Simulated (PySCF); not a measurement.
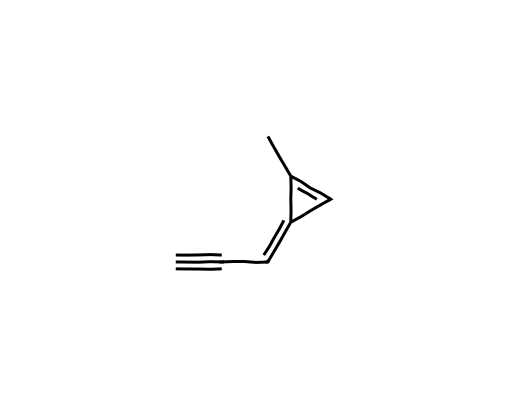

A structural formula.

Write the SMILES.

Answer. C#C/C=C1C=C/1C

Give the formula, hydrogens included.

Answer. C7H6.

An optimisation with GFN2-xTB gave a structure of which point group?

Answer. Cs.

More results for the same structure follow; atom numbers are the same in all pictures, views and colours differ. The geometry was computed by an optimisation with GFN2-xTB. No frequency run is at hand to confirm it as a minimum.

Excitation

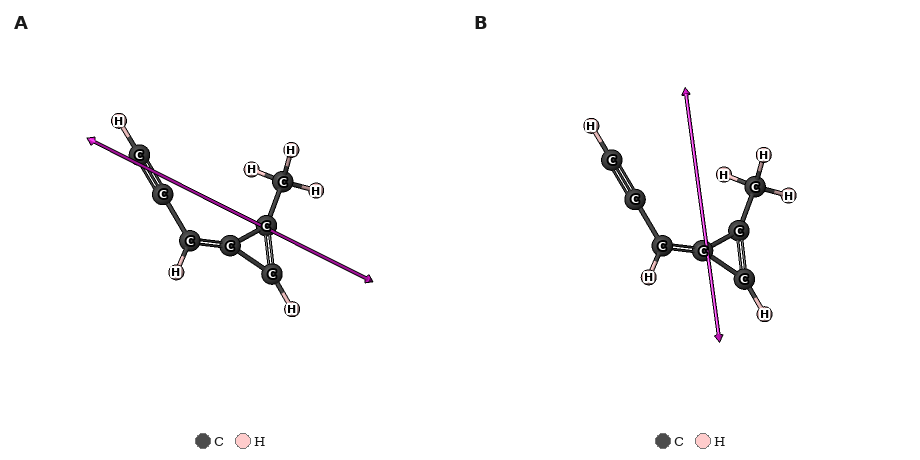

The double arrows show the directions of two transition dipoles from the ground state (lengths mean nothing). No frequency run is at hand to confirm it as a minimum. Method: TDDFT PBE0/def2-SVPD, vertical, gas phase, core orbitals frozen in the response (PySCF 2.14.0).

One belongs to singlet state 1 and one to singlet state 4. Which is which?

Answer. A: state 4, 5.60 eV (221 nm), oscillator strength 0.47, mainly HOMO → LUMO+1 (weight 0.90).
B: state 1, 4.12 eV (301 nm), oscillator strength 0.015, mainly HOMO → LUMO (weight 0.99).

Ring current

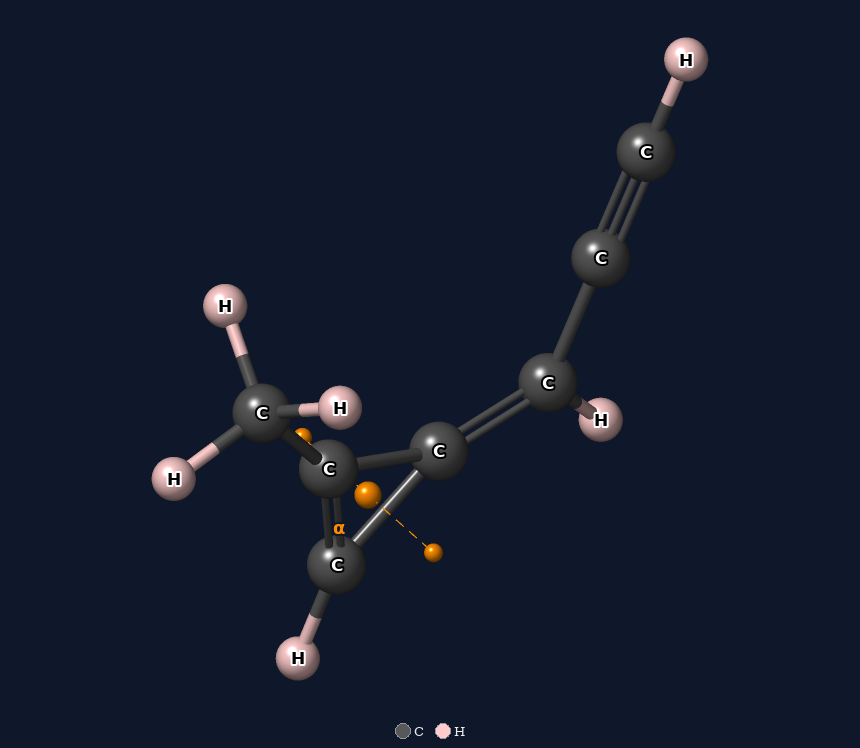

The small points mark where nucleus-independent chemical shifts (NICS) were computed: at the centre of each lettered ring and 1 Å above and below it. No frequency run is at hand to confirm it as a minimum. Properties computed with GIAO PBE0/pcSseg-1 NMR shielding, non-relativistic, gas phase (PySCF 2.14.0).

Give NICS(0), NICS(1) and the out-of-plane component NICS(1)zz for each ring (means of the two sides).

| ring | members | NICS(0) | NICS(1) | NICS(1)zz |
| --- | --- | --- | --- | --- |
| α | C3 | −24.2 | −9.1 | −13.8 |

Values in ppm.

NMR shielding

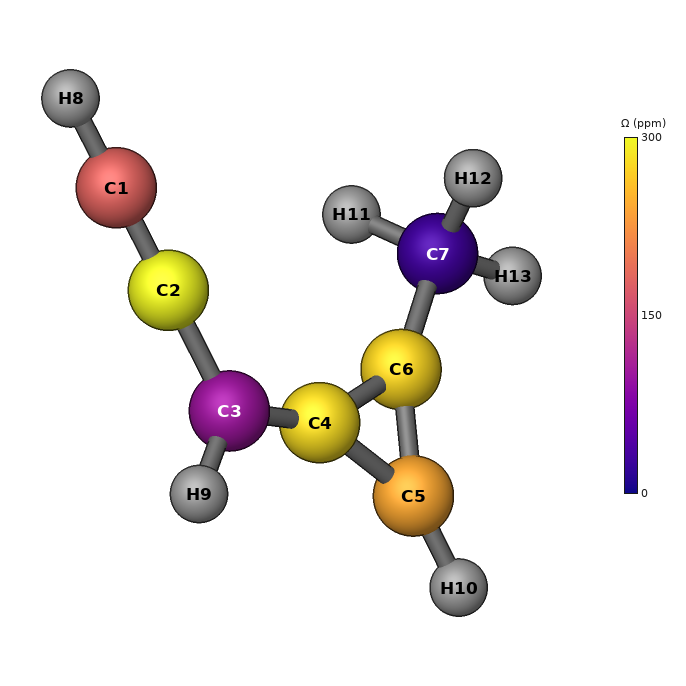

The C atoms are coloured by the span of their shielding tensor. No frequency run is at hand to confirm it as a minimum. Level of theory: GIAO PBE0/pcSseg-1 NMR shielding, non-relativistic, gas phase (PySCF 2.14.0). Principal shieldings σ11 ≤ σ22 ≤ σ33, span Ω = σ33 − σ11, skew κ = 3(σiso − σ22)/Ω.

Give the shielding tensors of the C atoms.

| atom | σ11 | σ22 | σ33 | σiso | Ω | κ |
| --- | --- | --- | --- | --- | --- | --- |
| C1 | 38.7 | 66.2 | 219.7 | 108.2 | 181.0 | 0.70 |
| C2 | −2.9 | 3.6 | 294.9 | 98.5 | 297.7 | 0.96 |
| C3 | 67.3 | 133.7 | 168.8 | 123.3 | 101.5 | −0.31 |
| C4 | −74.0 | 18.7 | 206.5 | 50.4 | 280.6 | 0.34 |
| C5 | −55.1 | 24.0 | 186.4 | 51.8 | 241.5 | 0.35 |
| C6 | −91.3 | 2.6 | 184.9 | 32.1 | 276.2 | 0.32 |
| C7 | 155.9 | 177.7 | 185.9 | 173.2 | 30.0 | −0.45 |

Shieldings and span in ppm.

Charges

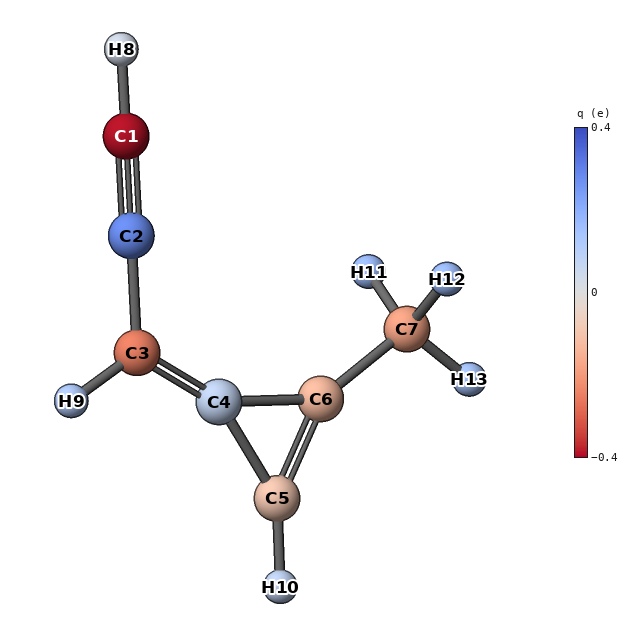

Atoms are coloured by their Mulliken charges. No frequency run is at hand to confirm it as a minimum. Method: PBE0/pcSseg-1, gas phase (PySCF 2.14.0).

List the Mulliken charges.

| atom | value (e) |
| --- | --- |
| C1 | −0.39 |
| C2 | 0.27 |
| C3 | −0.24 |
| C4 | 0.07 |
| C5 | −0.09 |
| C6 | −0.12 |
| C7 | −0.17 |
| H8 | 0.03 |
| H9 | 0.12 |
| H10 | 0.08 |
| H11 | 0.16 |
| H12 | 0.16 |
| H13 | 0.14 |

Mulliken values depend strongly on the basis set and can even reverse the polarity of a bond.

Wall-clock times with 13 atoms in the input: PBE0/pcSseg-1 NMR shielding, 59 s; TDDFT PBE0/def2-SVPD, 75 s. They ran on one thread (processor not recorded). The times give a sense of scale, and aren't a controlled comparison.
